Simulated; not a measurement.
## Molecular dynamics of C2H9AlO (part 3 of 3)

C2H9AlO; RKS CAM-B3LYP-D4/STO-3G.

Geometry of the input (Å):
```
Al -0.9426  -0.2810  0.8767
O  0.5319  0.7801  0.4618
C  0.5295  1.8676  -0.4432
H  -1.0254  -0.7014  2.4008
H  -2.2101  0.1754  0.0334
H  0.6179  -0.3196  -0.0100
C  0.2042  -1.7122  -0.2051
H  1.5584  2.1533  -0.6710
H  0.0207  2.7196  0.0126
H  0.0114  1.6150  -1.3746
H  0.9812  -2.2640  0.3266
H  -0.7094  -2.3256  -0.1331
H  0.4322  -1.7072  -1.2749
```

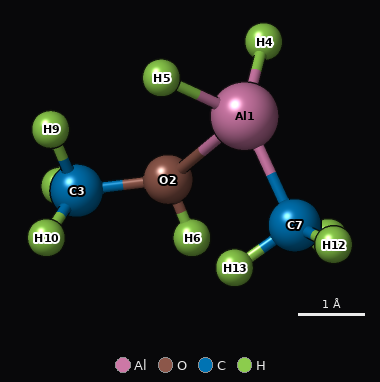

The geometry at step 25 of the log (ball-and-stick view, seen at a tilt; atoms are numbered from 1 in the order of the input).

### Trajectory as extended XYZ, continued
```
13
Properties=species:S:1:pos:R:3:forces:R:3 step=19 time_fs=19.0 energy=-10728.16626 temperature=2009.6
Al   -0.9882   -0.3882    0.9051    0.8329   0.0463  -1.5554
O     0.6456    0.7721    0.3628   -1.0394   0.3757   0.0693
C     0.5808    2.0019   -0.4778    0.5365   0.1666   0.7083
H    -1.0766   -0.4112    2.3963    0.3166   0.1398  -0.0190
H    -2.2191   -0.0103    0.1134    0.3717   0.4525   0.2580
H     1.1239    0.0503   -0.1597    0.2578   0.3770  -0.1773
C     0.0443   -1.6993   -0.1091    0.5358  -1.8126  -0.2539
H     1.4627    2.6802   -0.3049   -0.3362  -0.7279   0.1959
H    -0.3015    2.5235   -0.0565   -0.0427   0.1190  -0.7785
H     0.5561    1.8370   -1.5866   -0.5849  -0.2832   0.7309
H     0.9642   -2.0545    0.4379   -0.8486   0.2732  -0.5219
H    -0.5401   -2.6444   -0.3205    0.5892   1.0650   0.2697
H     0.4196   -1.3812   -1.1316   -0.5887  -0.1914   1.0740
13
Properties=species:S:1:pos:R:3:forces:R:3 step=20 time_fs=20.0 energy=-10728.20500 temperature=2043.4
Al   -0.9860   -0.4012    0.9010    0.9084   0.6313  -1.9553
O     0.6422    0.7837    0.3557   -0.0348  -1.5347  -0.4700
C     0.5876    2.0026   -0.4714    0.6985  -1.3261  -0.7206
H    -1.0443   -0.3281    2.3571    0.2900  -0.0208   0.8503
H    -2.1918    0.0835    0.1550    0.1487   0.2943  -0.0034
H     1.1858    0.0555   -0.1613   -0.6118   1.5400   0.6898
C     0.0315   -1.7040   -0.1026    1.5875  -0.6144   1.3038
H     1.4294    2.6594   -0.2499    0.6712   0.2077   0.0850
H    -0.2905    2.4648   -0.1078   -1.8117   1.3339   0.2584
H     0.5246    1.8539   -1.5857   -0.0409  -0.2629   0.8995
H     0.9717   -2.0245    0.4684   -1.3965   0.2926  -0.9562
H    -0.5091   -2.6072   -0.3338   -0.3831  -0.7240   0.0725
H     0.3775   -1.3574   -1.0843   -0.0254   0.1831  -0.0538
13
Properties=species:S:1:pos:R:3:forces:R:3 step=21 time_fs=21.0 energy=-10727.90875 temperature=1860.8
Al   -0.9834   -0.4140    0.8962    0.7806   1.2084  -2.0694
O     0.6389    0.7944    0.3484    0.6418  -2.8346  -0.5852
C     0.5950    2.0023   -0.4657    0.3556  -2.1484  -1.5313
H    -1.0093   -0.2452    2.3260    0.3033  -0.1325   1.4095
H    -2.1631    0.1803    0.1967    0.0538   0.0926  -0.1909
H     1.2419    0.0754   -0.1564   -1.1603   2.0290   1.1053
C     0.0200   -1.7091   -0.0952    2.2482   0.7459   2.8027
H     1.4026    2.6405   -0.1941    1.4852   1.0881   0.0519
H    -0.2969    2.4189   -0.1568   -2.9102   2.0369   0.9403
H     0.4926    1.8683   -1.5762    0.5413  -0.2965   0.7268
H     0.9658   -1.9916    0.4897   -1.4987   0.1550  -1.1213
H    -0.4817   -2.5769   -0.3465   -1.3774  -2.6353  -0.2697
H     0.3351   -1.3318   -1.0375    0.5367   0.6913  -1.2687
13
Properties=species:S:1:pos:R:3:forces:R:3 step=22 time_fs=22.0 energy=-10727.74979 temperature=1752.5
Al   -0.9806   -0.4264    0.8907    0.4389   1.9380  -1.6646
O     0.6359    0.8033    0.3406    0.8279  -3.4324  -0.3279
C     0.6027    2.0002   -0.4611   -1.0442  -1.4695  -1.2100
H    -0.9714   -0.1636    2.3084    0.3330  -0.2885   1.4295
H    -2.1339    0.2780    0.2366    0.1027  -0.1962  -0.2953
H     1.2870    0.1148   -0.1408   -1.2358   1.8201   1.0839
C     0.0103   -1.7137   -0.0854    1.9583   1.1849   3.1354
H     1.3900    2.6320   -0.1377    1.5609   1.4285  -0.1091
H    -0.3311    2.3925   -0.1967   -2.1495   1.8107   0.9928
H     0.4658    1.8799   -1.5597    1.0680  -0.3748   0.2197
H     0.9456   -1.9573    0.5002   -1.0753  -0.1103  -0.9611
H    -0.4675   -2.5718   -0.3617   -1.6249  -3.3020  -0.4059
H     0.2978   -1.2996   -1.0028    0.8400   0.9915  -1.8876
13
Properties=species:S:1:pos:R:3:forces:R:3 step=23 time_fs=23.0 energy=-10727.76885 temperature=1745.3
Al   -0.9775   -0.4380    0.8846   -0.0280   2.9200  -0.7610
O     0.6334    0.8102    0.3327    0.4292  -3.3360   0.2236
C     0.6096    1.9970   -0.4576   -2.6903   0.3029  -0.1255
H    -0.9302   -0.0847    2.3045    0.3371  -0.5684   0.9569
H    -2.1037    0.3739    0.2737    0.2414  -0.5753  -0.3442
H     1.3202    0.1717   -0.1149   -0.7363   0.9981   0.6976
C     0.0021   -1.7173   -0.0732    0.5768   0.3694   1.5341
H     1.3922    2.6372   -0.0823    0.8416   1.0884  -0.5531
H    -0.3860    2.3833   -0.2272   -0.2021   1.0961   0.7817
H     0.4493    1.8880   -1.5411    1.4497  -0.4548  -0.4450
H     0.9150   -1.9239    0.5016   -0.1042  -0.4605  -0.4549
H    -0.4688   -2.5983   -0.3808   -0.8737  -2.1056  -0.0479
H     0.2686   -1.2579   -0.9862    0.7589   0.7256  -1.4624
13
Properties=species:S:1:pos:R:3:forces:R:3 step=24 time_fs=24.0 energy=-10727.54118 temperature=1584.9
Al   -0.9745   -0.4487    0.8781   -0.4843   4.0781   0.3807
O     0.6312    0.8151    0.3249   -0.5284  -2.7153   0.9413
C     0.6143    1.9940   -0.4541   -3.7090   2.1732   0.9667
H    -0.8859   -0.0111    2.3097    0.2886  -0.9587   0.2638
H    -2.0712    0.4642    0.3074    0.3832  -0.9979  -0.3772
H     1.3464    0.2381   -0.0823    0.3344  -0.2083   0.0936
C    -0.0056   -1.7206   -0.0597   -1.1629  -0.7351  -1.1978
H     1.4026    2.6528   -0.0322   -0.1483   0.4170  -1.1384
H    -0.4428    2.3847   -0.2502    1.5477   0.4479   0.6231
H     0.4466    1.8916   -1.5267    1.6596  -0.4882  -0.9794
H     0.8835   -1.8950    0.4986    1.1821  -0.8049   0.2582
H    -0.4785   -2.6450   -0.4003    0.1723  -0.1816   0.5460
H     0.2466   -1.2092   -0.9835    0.4652  -0.0263  -0.3805
13
Properties=species:S:1:pos:R:3:forces:R:3 step=25 time_fs=25.0 energy=-10727.01974 temperature=1240.9
Al   -0.9717   -0.4578    0.8719   -0.8191   5.2133   1.4759
O     0.6286    0.8184    0.3177   -1.5144  -2.1297   1.4902
C     0.6160    1.9928   -0.4498   -4.1060   3.5372   1.4897
H    -0.8387    0.0533    2.3174    0.1906  -1.3727  -0.3762
H    -2.0349    0.5451    0.3376    0.4556  -1.3918  -0.4221
H     1.3758    0.3025   -0.0488    1.4586  -1.2137  -0.3562
C    -0.0143   -1.7245   -0.0471   -2.2501  -1.5015  -3.5075
H     1.4115    2.6724    0.0070   -0.9134  -0.1880  -1.6050
H    -0.4848    2.3903   -0.2672    2.5683   0.0316   0.5351
H     0.4597    1.8906   -1.5217    1.7354  -0.4462  -1.1167
H     0.8632   -1.8738    0.4981    2.0998  -0.9965   0.7604
H    -0.4865   -2.6935   -0.4147    0.9030   1.3207   0.9990
H     0.2291   -1.1607   -0.9845    0.1916  -0.8627   0.6335
13
Properties=species:S:1:pos:R:3:forces:R:3 step=26 time_fs=26.0 energy=-10726.62419 temperature=974.1
Al   -0.9692   -0.4652    0.8661   -0.9780   6.1291   2.3631
O     0.6252    0.8204    0.3114   -1.4844  -2.2298   1.4893
C     0.6145    1.9944   -0.4444   -4.0782   4.2092   1.2205
H    -0.7897    0.1045    2.3216    0.0634  -1.7233  -0.8174
H    -1.9943    0.6127    0.3638    0.4227  -1.6913  -0.4887
H     1.4192    0.3554   -0.0186    1.5777  -1.3551  -0.2439
C    -0.0247   -1.7296   -0.0374   -1.9763  -1.9611  -4.4237
H     1.4117    2.6903    0.0308   -1.2782  -0.5429  -1.8073
H    -0.5023    2.3963   -0.2791    2.8755  -0.1656   0.4696
H     0.4896    1.8853   -1.5274    1.7026  -0.3209  -0.7598
H     0.8631   -1.8621    0.5048    1.9245  -0.9453   0.6314
H    -0.4860   -2.7294   -0.4195    1.1957   2.0832   1.1741
H     0.2134   -1.1205   -0.9795    0.0330  -1.4862   1.1927
13
Properties=species:S:1:pos:R:3:forces:R:3 step=27 time_fs=27.0 energy=-10726.58062 temperature=935.4
Al   -0.9670   -0.4703    0.8612   -0.9438   6.6935   2.9894
O     0.6208    0.8210    0.3060   -0.1684  -2.8662   1.0633
C     0.6096    1.9993   -0.4380   -3.5905   4.1274   0.2959
H    -0.7400    0.1393    2.3179   -0.0728  -1.9601  -1.0238
H    -1.9497    0.6641    0.3853    0.2790  -1.8522  -0.5760
H     1.4777    0.3953    0.0092    0.3878  -0.7598   0.2839
C    -0.0368   -1.7363   -0.0313   -0.5574  -2.1233  -3.9812
H     1.3997    2.7029    0.0374   -1.2413  -0.6014  -1.7092
H    -0.4922    2.4007   -0.2865    2.4998  -0.1486   0.4061
H     0.5357    1.8770   -1.5404    1.5247  -0.1242  -0.0446
H     0.8814   -1.8594    0.5176    0.7798  -0.7251  -0.0126
H    -0.4739   -2.7453   -0.4130    1.1092   2.1306   1.0684
H     0.1980   -1.0945   -0.9630   -0.0063  -1.7905   1.2404
13
Properties=species:S:1:pos:R:3:forces:R:3 step=28 time_fs=28.0 energy=-10726.72124 temperature=1023.6
Al   -0.9651   -0.4730    0.8573   -0.7192   6.8376   3.3436
O     0.6163    0.8199    0.3012    1.4808  -3.3255   0.6606
C     0.6019    2.0076   -0.4313   -2.4468   3.2176  -0.9640
H    -0.6910    0.1554    2.3045   -0.2019  -2.0645  -1.0046
H    -1.9023    0.6979    0.4013    0.0330  -1.8479  -0.6792
H     1.5399    0.4279    0.0397   -1.1852  -0.1161   0.7218
C    -0.0493   -1.7447   -0.0283    1.1721  -1.8298  -2.6940
H     1.3758    2.7098    0.0276   -0.8243  -0.3517  -1.3131
H    -0.4581    2.4036   -0.2901    1.3351   0.1291   0.3518
H     0.5964    1.8674   -1.5538    1.1502   0.1133   0.7551
H     0.9071   -1.8637    0.5303   -0.5502  -0.4705  -0.6875
H    -0.4512   -2.7408   -0.3964    0.6916   1.4545   0.6888
H     0.1825   -1.0856   -0.9346    0.0649  -1.7461   0.8206
13
Properties=species:S:1:pos:R:3:forces:R:3 step=29 time_fs=29.0 energy=-10726.79456 temperature=1069.7
Al   -0.9635   -0.4733    0.8547   -0.3329   6.5388   3.4172
O     0.6128    0.8168    0.2968    2.6020  -3.2444   0.4617
C     0.5922    2.0185   -0.4254   -0.5611   1.4874  -2.2405
H    -0.6440    0.1516    2.2814   -0.3084  -2.0301  -0.7723
H    -1.8546    0.7139    0.4108   -0.3019  -1.6629  -0.7921
H     1.5909    0.4595    0.0772   -2.2878   0.2161   0.8529
C    -0.0608   -1.7546   -0.0275    2.6109  -0.9656  -0.9275
H     1.3439    2.7133    0.0052   -0.0658   0.1875  -0.6548
H    -0.4113    2.4078   -0.2902   -0.6751   0.7038   0.3261
H     0.6682    1.8589   -1.5600    0.5861   0.3467   1.3742
H     0.9276   -1.8725    0.5365   -1.4938  -0.2569  -1.0816
H    -0.4219   -2.7224   -0.3731   -0.0127   0.0184   0.0527
H     0.1676   -1.0935   -0.8984    0.2404  -1.3390  -0.0158
13
Properties=species:S:1:pos:R:3:forces:R:3 step=30 time_fs=30.0 energy=-10726.69423 temperature=1010.7
Al   -0.9620   -0.4713    0.8533    0.1552   5.8245   3.2019
O     0.6108    0.8118    0.2926    2.9083  -2.6491   0.4096
C     0.5820    2.0306   -0.4213    1.5315  -0.6262  -3.1837
H    -0.5998    0.1285    2.2509   -0.3724  -1.8541  -0.3329
H    -1.8098    0.7140    0.4127   -0.7067  -1.2997  -0.9060
H     1.6199    0.4931    0.1229   -2.6274   0.2305   0.7375
C    -0.0703   -1.7653   -0.0274    3.4454   0.2017   0.9657
H     1.3114    2.7186   -0.0234    0.8554   0.8696   0.1382
H    -0.3709    2.4187   -0.2873   -2.9126   1.3701   0.2970
H     0.7457    1.8538   -1.5530   -0.0813   0.5205   1.6261
H     0.9338   -1.8837    0.5322   -1.8608  -0.1065  -1.1245
H    -0.3927   -2.7038   -0.3493   -0.8262  -1.8530  -0.6854
H     0.1550   -1.1141   -0.8623    0.4916  -0.6284  -1.1435
```

### Results in brief

| quantity | value |
| --- | --- |
| outcome | finished |
| mean temperature over the second half | 1402 K |
| trajectory | 30 steps, 30 fs |
| ensemble | nvt_nose_hoover |
| temperature in the input | 1500 K |
| time step | 1.0 fs |
| potential energy (last step) | −10726.6943 eV |
| mean-field energy (last step) | −10726.5115 eV |
| dispersion energy (last step) | −0.1828 eV |
| SCF solution under orbital rotations (last step) | stable |
| largest force (length of the vector) (last step) | 6.648 eV/Å |
| dipole moment (last step) | 2.86 D |
| hardware | 4 threads of Arm Neoverse N1, 23 GiB of memory available, shared host |
| wall time | 32 s (CPU time 2 min) |
| peak memory | 0.6 GiB |

### Remarks

So short a trajectory is not equilibrated.
